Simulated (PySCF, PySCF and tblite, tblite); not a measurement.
# C5H11AsO: a path driven as pyramidal inversion, and NMR exchange, part 2 of 2

PySCF and tblite. Atoms count from 0. Earlier steps stand in the parts before.

### 7 Shieldings, saddle of leg 1: PBE0/pcSseg-1

Job settings and geometry (Å):

```
{"job": {"kind": "nmr", "xc": "PBE0", "basis": "pcSseg-1", "pop": false}, "charge": 0, "multiplicity": 1}
C      3.325635     0.741004    -0.359600
C      2.339582    -0.136626    -0.288638
O      1.069255     0.226155     0.021911
C      0.082265    -0.782891    -0.022698
C     -1.158621    -0.174347     0.608264
C     -2.426823    -0.952048     0.311609
As    -1.334119     1.655964    -0.106775
H      3.150580     1.787208    -0.184289
H      4.325044     0.430058    -0.594107
H      2.493654    -1.196547    -0.465463
H      0.415014    -1.676219     0.526706
H     -0.117491    -1.067610    -1.066178
H     -0.998119    -0.126908     1.693473
H     -3.287990    -0.437324     0.742227
H     -2.376276    -1.953597     0.737812
H     -2.581482    -1.037265    -0.764845
H     -2.654479     2.121979    -0.446859
H     -0.265628     2.579013    -0.342550
```

Log:

```text
coarse grid: 65608 points
cycle   1  E = -2507.1978764181  dE =  4.835e-02  |g| = 8.523e-01  |ddm| = 3.803e+00
cycle   2  E = -2507.1664610839  dE =  3.142e-02  |g| = 8.279e-01  |ddm| = 1.029e+00
cycle   3  E = -2507.2680231313  dE = -1.016e-01  |g| = 2.015e-01  |ddm| = 6.865e-01
cycle   4  E = -2507.2745891232  dE = -6.566e-03  |g| = 5.029e-02  |ddm| = 1.336e-01
cycle   5  E = -2507.2749420466  dE = -3.529e-04  |g| = 1.713e-02  |ddm| = 4.342e-02
cycle   6  E = -2507.2750116437  dE = -6.960e-05  |g| = 4.410e-03  |ddm| = 1.664e-02
cycle   7  E = -2507.2750161449  dE = -4.501e-06  |g| = 9.416e-04  |ddm| = 4.400e-03
final grid: 139416 points
cycle   8  E = -2507.2749555386  dE =  1.097e-07  |g| = 1.252e-03  |ddm| = 2.415e-03
cycle   9  E = -2507.2749550981  dE =  4.405e-07  |g| = 1.879e-03  |ddm| = 2.598e-03
cycle  10  E = -2507.2749558980  dE = -7.999e-07  |g| = 2.293e-04  |ddm| = 1.497e-03
cycle  11  E = -2507.2749559109  dE = -1.283e-08  |g| = 3.473e-05  |ddm| = 2.196e-04
cycle  12  E = -2507.2749559111  dE = -1.864e-10  |g| = 8.140e-06  |ddm| = 3.022e-05
converged SCF energy = -2507.2749559111

GIAO shielding tensors (ppm)
atom      isotropic    diamagn.    paramagn.     s11        s22        s33       span
  0 C       92.394     254.927    -162.533     -8.088    119.764    165.505    173.594
  1 C       29.094     252.247    -223.153    -73.458     66.437     94.302    167.760
  2 O      203.048     402.992    -199.944    107.500    214.138    287.506    180.005
  3 C      106.262     247.478    -141.215     76.052    100.480    142.255     66.203
  4 C      146.725     247.905    -101.180    114.657    161.589    163.930     49.273
  5 C      170.357     246.578     -76.220    153.945    165.952    191.174     37.229
  6 As    1801.246    2880.358   -1079.111   1388.957   1757.587   2257.195    868.238
  7 H       27.090      32.258      -5.168     24.578     24.994     31.697      7.119
  8 H       27.430      27.954      -0.524     25.316     26.153     30.822      5.506
  9 H       25.362      30.278      -4.916     22.565     24.328     29.193      6.628
 10 H       27.822      32.199      -4.377     24.027     27.374     32.066      8.039
 11 H       28.127      32.341      -4.214     24.137     28.170     32.075      7.938
 12 H       27.197      31.812      -4.615     21.984     26.011     33.596     11.611
 13 H       30.385      28.565       1.819     24.767     29.019     37.369     12.602
 14 H       30.506      28.752       1.753     25.465     27.045     39.006     13.541
 15 H       30.588      29.822       0.766     26.315     29.391     36.057      9.742
 16 H       27.988      31.440      -3.452     20.054     22.756     41.155     21.101
 17 H       26.982      32.013      -5.031     17.875     23.181     39.889     22.015
```

Run time: 24 s. Hardware: 1 thread of Arm Neoverse V2, shared host; peak memory 1 GiB.

This run: HOMO -4.93 eV, LUMO 0.02 eV; dipole 2.35 D.

### 8 Shieldings, end: PBE0/pcSseg-1

Job settings and geometry (Å):

```
{"job": {"kind": "nmr", "xc": "PBE0", "basis": "pcSseg-1", "pop": false}, "charge": 0, "multiplicity": 1}
C      3.316677     0.700202    -0.569293
C      2.349267    -0.156512    -0.291928
O      1.071040     0.244017    -0.070560
C      0.098799    -0.770711     0.089535
C     -1.197619    -0.070480     0.471502
C     -2.410220    -0.934607     0.156686
As    -1.223789     1.660446    -0.545604
H      3.114987     1.753228    -0.646962
H      4.323996     0.365188    -0.723360
H      2.524981    -1.224865    -0.213923
H      0.419280    -1.491269     0.855941
H     -0.031283    -1.312336    -0.859268
H     -1.177831     0.151412     1.542693
H     -3.322838    -0.423956     0.463689
H     -2.357483    -1.891008     0.678305
H     -2.472952    -1.131875    -0.914443
H     -2.548101     2.082371     0.051372
H     -0.529598     2.447882     0.520051
```

Log:

```text
coarse grid: 65608 points
cycle   1  E = -2507.2590954261  dE = -9.489e-02  |g| = 8.644e-01  |ddm| = 3.746e+00
cycle   2  E = -2507.2188913179  dE =  4.020e-02  |g| = 8.661e-01  |ddm| = 1.059e+00
cycle   3  E = -2507.3317768276  dE = -1.129e-01  |g| = 1.964e-01  |ddm| = 7.276e-01
cycle   4  E = -2507.3381352787  dE = -6.358e-03  |g| = 5.527e-02  |ddm| = 1.413e-01
cycle   5  E = -2507.3385806367  dE = -4.454e-04  |g| = 1.710e-02  |ddm| = 4.841e-02
cycle   6  E = -2507.3386507053  dE = -7.007e-05  |g| = 4.248e-03  |ddm| = 1.654e-02
cycle   7  E = -2507.3386547843  dE = -4.079e-06  |g| = 9.032e-04  |ddm| = 4.371e-03
final grid: 139416 points
cycle   8  E = -2507.3387001760  dE =  2.544e-08  |g| = 1.155e-03  |ddm| = 2.868e-03
cycle   9  E = -2507.3386998530  dE =  3.230e-07  |g| = 1.668e-03  |ddm| = 2.473e-03
cycle  10  E = -2507.3387004888  dE = -6.358e-07  |g| = 2.068e-04  |ddm| = 1.355e-03
cycle  11  E = -2507.3387004996  dE = -1.078e-08  |g| = 3.642e-05  |ddm| = 2.117e-04
cycle  12  E = -2507.3387004998  dE = -2.055e-10  |g| = 8.056e-06  |ddm| = 3.021e-05
converged SCF energy = -2507.3387004998

GIAO shielding tensors (ppm)
atom      isotropic    diamagn.    paramagn.     s11        s22        s33       span
  0 C       91.709     254.656    -162.947     -9.629    119.169    165.588    175.216
  1 C       29.159     251.617    -222.457    -73.673     66.382     94.769    168.442
  2 O      201.971     402.158    -200.187    100.627    212.221    293.065    192.438
  3 C      108.180     246.870    -138.690     72.477    100.774    151.290     78.813
  4 C      156.573     247.929     -91.356    129.777    165.152    174.791     45.015
  5 C      167.542     245.919     -78.377    154.032    160.661    187.934     33.902
  6 As    1688.517    2875.195   -1186.679   1493.310   1632.854   1939.386    446.076
  7 H       27.009      31.925      -4.915     24.564     24.892     31.572      7.008
  8 H       27.392      27.740      -0.348     25.254     26.180     30.743      5.489
  9 H       25.338      29.992      -4.654     22.555     24.325     29.133      6.577
 10 H       27.704      31.999      -4.295     23.758     27.667     31.688      7.930
 11 H       28.358      32.298      -3.940     24.070     29.046     31.957      7.887
 12 H       28.557      32.769      -4.212     24.368     26.815     34.487     10.119
 13 H       30.338      29.006       1.332     24.893     28.680     37.442     12.549
 14 H       30.475      28.862       1.613     25.460     27.488     38.478     13.018
 15 H       30.740      29.723       1.018     26.689     29.246     36.285      9.597
 16 H       29.019      30.548      -1.529     21.610     24.960     40.487     18.877
 17 H       28.170      30.884      -2.714     20.775     24.382     39.354     18.579
```

Run time: 24 s. Hardware: 1 thread of Arm Neoverse V2, shared host; peak memory 1 GiB.

Key values: HOMO -6.62 eV, LUMO 0.61 eV; dipole 2.30 D.

### 9 The path in numbers

Job settings and geometry (Å):

```
{"job": {"smiles": "C=COCC(C)[AsH2]", "charge": 0, "mult": 1, "motion": "inversion", "what": "arsenic", "atoms": [6], "drives": [{"terms": [["t", [17, 4, 16, 6], 0.3333333333333333], ["t", [4, 16, 17, 6], 0.3333333333333333], ["t", [16, 17, 4, 6], 0.3333333333333333]], "neg": true, "n": 8}], "study": "path", "level": {"kind": "nmr", "xc": "PBE0", "basis": "pcSseg-1"}, "fields": [90, 200, 600], "first": 1, "seed": 610, "kind": "path"}, "charge": 0, "multiplicity": 1}
C      3.409796     0.720526    -0.277438
C      2.397675    -0.127993    -0.231749
O      1.146326     0.259757     0.127037
C      0.121111    -0.708280     0.027379
C     -1.126880    -0.081867     0.633019
C     -2.387755    -0.809206     0.193900
As    -1.075257     1.854787     0.135016
H      3.267656     1.760004    -0.043409
H      4.394366     0.392459    -0.549064
H      2.511272    -1.181339    -0.468661
H      0.412192    -1.631399     0.549682
H     -0.058729    -0.952976    -1.030430
H     -1.040857    -0.133413     1.724932
H     -3.261581    -0.375406     0.679044
H     -2.339777    -1.867410     0.454590
H     -2.519857    -0.727920    -0.885476
H     -2.570204     2.033706     0.278676
H     -1.288257     1.582287    -1.328704
```

Log:

```text
stationary points (kcal/mol above the start)
  n  kind          group   xTB      DFT    lowest mode
  0  minimum      C1       0.00     0.00      54.1
  1  saddle       C1      64.09    39.92   -1705.8
  2  minimum      C1       0.57    -0.15      52.0

GFN2-xTB energies: T/K, barrier G, reaction G (kcal/mol), k forward, k back (1/s)
 150.00    63.29     0.66    1.9e-80   1.73e-79
 200.00    63.28     0.67      3e-57   1.61e-56
 250.00    63.25     0.68   2.64e-43   1.03e-42
 298.15    63.23     0.68   2.77e-34   8.78e-34
 350.00    63.21     0.69   2.47e-27   6.67e-27
 400.00    63.19     0.70   2.48e-22   5.97e-22
 500.00    63.17     0.71   2.55e-15   5.23e-15

PBE0/pcSseg-1 + D3(BJ) energies: T/K, barrier G, reaction G (kcal/mol), k forward, k back (1/s)
 150.00    39.12    -0.07   3.15e-45   2.49e-45
 200.00    39.10    -0.06    7.8e-31   6.67e-31
 250.00    39.08    -0.05   3.57e-22    3.2e-22
 298.15    39.06    -0.05   1.45e-16   1.34e-16
 350.00    39.04    -0.04   3.06e-12   2.91e-12
 400.00    39.02    -0.03   3.99e-09   3.85e-09
 500.00    39.00    -0.01   9.37e-05   9.24e-05
```

Hardware: 1 thread of Arm Neoverse V2, shared host.

Barriers by level (kcal/mol; entropies in cal/(mol K)). Zero-point and thermal terms come from xTB in every row. ΔG‡ leaves symmetry out; the rate counts one path; effective ΔG‡, where given, is the barrier that would give that rate by Eyring's equation alone:

```tsv
level	ΔE‡	with zero-point	ΔH‡	ΔS‡	ΔG‡ (298 K)	ΔE of reaction	k at 298 K (1/s)	effective ΔG‡
GFN2-xTB	64.09	63.33	63.42	0.6	63.23	0.57	2.8e-34	63.23
PBE0/pcSseg-1 + D3(BJ)	39.92	39.15	39.25	0.6	39.06	-0.16	1.4e-16	39.06
```

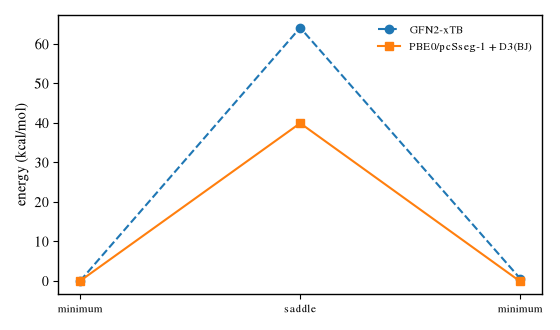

The xTB stationary points, at both levels.

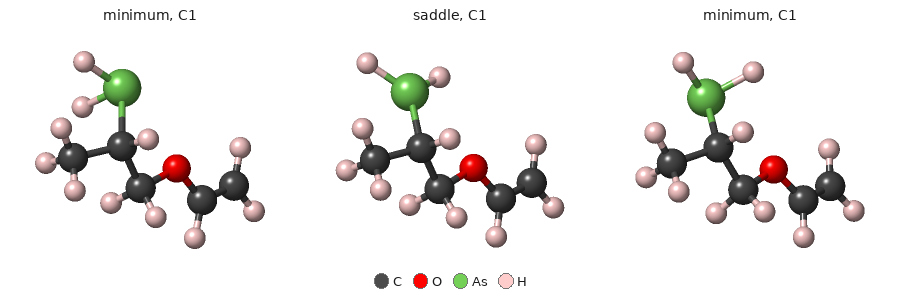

The stationary points in order.

Sites that the driver pairs across this motion, and where their lines would merge (no couplings; faster rotations or exchange between molecules can average them sooner):

```tsv
nucleus	sites: shielding (ppm)	proton frequency (MHz)	spread (Hz)	coalescence (K)	lines at 298 K
¹³C	C5: 161.4; C5 (end): 167.5	600	931	above 800	–
¹³C	C4: 152.7; C4 (end): 156.6	600	579	above 800	–
¹H	H12: 29.43; H12 (end): 28.56	600	522	above 800	–
¹H	H17: 28.97; H17 (end): 28.17	600	482	above 800	–
¹⁷O	O2: 198.6; O2 (end): 202.0	600	277	above 800	–
¹H	H13, H14, H15: 30.32; H13, H14, H15 (end): 30.52	600	121	790	–
¹H	H16: 28.87; H16 (end): 29.02	600	92	782	–
¹³C	C0: 91.2; C0 (end): 91.7	600	73	774	–
```

Rows that set an atom against itself at the end compare its shielding in the two forms.

Lines of quadrupolar nuclei are broad, so their coalescence could hardly be seen.

### 10 Summary of results

This closing draws on all 2 parts.

| quantity | value |
| --- | --- |
| barrier (PBE0/pcSseg-1 + D3(BJ)) | ΔE‡ 39.9, ΔG‡(298 K) 39.1 kcal/mol |
| barrier (GFN2-xTB) | ΔE‡ 64.1 kcal/mol |
| rate at 298 K | 1.4e-16 s⁻¹ |
| end of the path | -0.2 kcal/mol from the start |

**Reading.** The barrier is 39.9 kcal/mol at the DFT level (xTB: 64.1); with thermal terms and the count of paths the DFT value gives a rate of 1.4e-16 s⁻¹ at 298 K. An error of 1.4 kcal/mol changes that rate tenfold. The moving atom is hydrogen and the barrier is narrow, so tunnelling, which is left out, should speed the exchange.
